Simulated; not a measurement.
**One shape, several levels: singlet CaI+**

We compute a comparison of 6 runs (HF/STO-3G, B2PLYP/STO-3G, BLYP/STO-3G, CAM-B3LYP/STO-3G, r2SCAN0/STO-3G, revPBE/STO-3G) of singlet CaI+. 

The calculation is run with an electronic-structure code.

62 further runs of the same task are left out: 20 that didn't finish, 42 set aside as unsound or not needed.

## 1. Starting point

The species is CaI+ (2 atoms), meant as a singlet with charge +1. SMILES of the parent species: `[Ca][I]`. The shape comes from GFN2-xTB, which is rough for such elements, and wasn't checked as a minimum. That shape belongs to the parent species and isn't relaxed for this state.

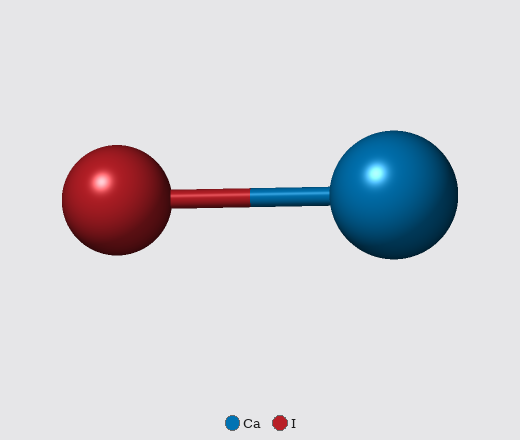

Viewed from a chosen angle; calcium blue, iodine red.

## 2. The energy at HF/STO-3G (run 1)

The input, run.yaml:

```yaml
basis:
  gaussian:
    orbitals: STO-3G
crystal:
  periodic: [false, false, false]
  atoms:
    - {symbol: Ca, position_ang: [0.000000, 0.000000, 0.000000]}
    - {symbol: I, position_ang: [0.000000, 0.000000, 2.927200]}
total_charge: 1
hamiltonian:
  xc: hf
accuracy: high
```

Run with:

```
dft run run.yaml --threads 1 --pin off --max-ram 2610MiB --events-out events.jsonl --progress --plain --runs-dir runs
```

The program printed:

```text
Warning: RAYON_NUM_THREADS=1 ignored (pool sized by the plan → 1); use --threads N
Functional definition: HF
  name "HF"
  exchange = exact_x
  correlation = 0
606 factors; integrals over basis functions are off by at most 8.2e-9 eV
mean field evaluation 1: about -204643.1597 eV, gradient 1.2e1 eV
mean field evaluation 2: about -204643.2188 eV, gradient 1.2e1 eV
mean field evaluation 4: about -204644.9648 eV, gradient 5.5e-1 eV
mean field evaluation 8: about -204644.9873 eV, gradient 2.4e-2 eV
mean field evaluation 16: about -204644.9873 eV, gradient 8.1e-9 eV
mean field -204644.98729803 eV, -7520.5645698481 hartree, gradient 9.1e-9 eV, S^2 0.000000; 0 other end points of the search recorded, 0 dependent functions left out
reference -204644.98729803 eV, -7520.5645698481 hartree; 36, 36 occupied and 4, 4 virtual orbitals, 606 factors
Total energy: -204644.98729803 eV, -7520.5645698481 hartree
```

Wall time 0.62 s (1 thread of Arm Neoverse V1, shared host).

## 3. The energy at B2PLYP/STO-3G (run 2)

The input, input.yaml:

```yaml
crystal:
  periodic: [false, false, false]
  atoms:
    - {symbol: Ca, position_ang: [0.000000, 0.000000, 0.000000]}
    - {symbol: I, position_ang: [0.000000, 0.000000, 2.927200]}
basis:
  gaussian:
    orbitals: STO-3G
total_charge: 1
hamiltonian:
  xc: {name: B2PLYP}
correlation:
  frozen_orbitals: {Ca: 5, I: 18}
accuracy: high
```

Run with:

```
dft run input.yaml --threads 1 --pin off --max-ram 2610MiB --events-out events.jsonl --progress --plain --runs-dir runs
```

The program printed:

```text
Warning: RAYON_NUM_THREADS=1 ignored (pool sized by the plan → 1); use --threads N
Functional definition: B2PLYP
  name "B2PLYP"
  parameter a = 0.53
  parameter c = 0.27
  exchange = (1 - a)*b88_x + a*exact_x
  correlation = (1 - c)*lyp_c + c*(mp2_os + mp2_ss)
606 factors; integrals over basis functions are off by at most 8.2e-9 eV
mean field evaluation 1: about -204701.5746 eV, gradient 1.3e1 eV
mean field evaluation 2: about -204701.6052 eV, gradient 1.3e1 eV
mean field evaluation 4: about -204703.9198 eV, gradient 1.3e0 eV
mean field evaluation 8: about -204703.9477 eV, gradient 1.5e-3 eV
mean field evaluation 16: about -204703.9477 eV, gradient 2.6e-7 eV
mean field -204703.94767172 eV, -7522.7313236164 hartree, gradient 1.5e-8 eV, S^2 0.000000; 0 other end points of the search recorded, 0 dependent functions left out
23 core orbitals not correlated: weight in the atoms' cores, before any rotation towards them, 1.000 or more for the frozen orbitals, at most 0.000 for the correlated occupied ones
reference -204703.94768967 eV, -7522.7313242762 hartree; 13, 13 occupied and 4, 4 virtual orbitals, 606 factors
second order -0.85112027 eV of doubles, -0.00000000 eV of singles
Total energy: -204704.17749215 eV, -7522.7397693613 hartree
```

Run time: 3.6 s. Hardware: 1 thread of Arm Neoverse V1, shared host; peak memory 0.14 GiB.

Runs 3 to 5 aren't shown in full; the table further down has their settings and results.

## 4. A single-point energy at revPBE/STO-3G (run 6)

The input, molecule.yaml:

```yaml
crystal:
  periodic: [false, false, false]
  atoms:
    - {symbol: Ca, position_ang: [0.000000, 0.000000, 0.000000]}
    - {symbol: I, position_ang: [0.000000, 0.000000, 2.927200]}
basis:
  gaussian:
    orbitals: STO-3G
total_charge: 1
accuracy: high
hamiltonian:
  xc: {name: revPBE}
```

Run with:

```
dft run molecule.yaml --threads 1 --pin off --max-ram 2610MiB --events-out events.jsonl --progress --plain --runs-dir runs
```

The program printed:

```text
Warning: RAYON_NUM_THREADS=1 ignored (pool sized by the plan → 1); use --threads N
Functional definition: revPBE
  name "revPBE"
  parameter kappa = 1.245
  parameter beta = 0.06672455060314922
  exchange = pbe_x(kappa = kappa, mu = beta*pi^2/3)
  correlation = pbe_c(beta = beta)
606 factors; integrals over basis functions are off by at most 8.2e-9 eV
mean field evaluation 1: about -204706.7873 eV, gradient 1.4e1 eV
mean field evaluation 2: about -204607.0914 eV, gradient 1.1e2 eV
mean field evaluation 4: about -204709.7926 eV, gradient 2.2e0 eV
mean field evaluation 8: about -204709.8283 eV, gradient 2.4e-1 eV
mean field evaluation 16: about -204709.8288 eV, gradient 5.5e-8 eV
mean field evaluation 32: about -204709.8288 eV, gradient 6.4e-8 eV
mean field -204709.82882373 eV, -7522.9474519664 hartree, gradient 6.4e-8 eV, S^2 0.000000; 3 other end points of the search recorded, 0 dependent functions left out
reference -204709.82882645 eV, -7522.9474520664 hartree; 36, 36 occupied and 4, 4 virtual orbitals, 606 factors
Total energy: -204709.82882645 eV, -7522.9474520664 hartree
```

Run time: 3.6 s. Hardware: 1 thread of Arm Neoverse V1, shared host; peak memory 0.11 GiB.

## 5. Overview of the runs

```tsv
run	level	frozen core orbitals	energy (Eh)	wall time
1	HF/STO-3G	–	-7520.564570	0.62 s
2	B2PLYP/STO-3G	23	-7522.739769	3.6 s
3	BLYP/STO-3G	–	-7523.246222	3.6 s
4	CAM-B3LYP/STO-3G	–	-7523.640819	3.3 s
5	r2SCAN0/STO-3G	–	-7523.719797	6.6 s
6	revPBE/STO-3G	–	-7522.947452	3.6 s
```

## 6. Summary of results

```
           quantity           value
run 6: total energy  -7522.94745 Eh
```

In words: Totals of different functionals can't be ranked against each other. In runs 1, 2, 3, 4, 5, 6 the basis is minimal, so the values are rough. In runs 1, 2, 3, 4, 5, 6 relativity is left out where basis or elements ask for it. All runs together took 21 s, the longest 6.6 s.
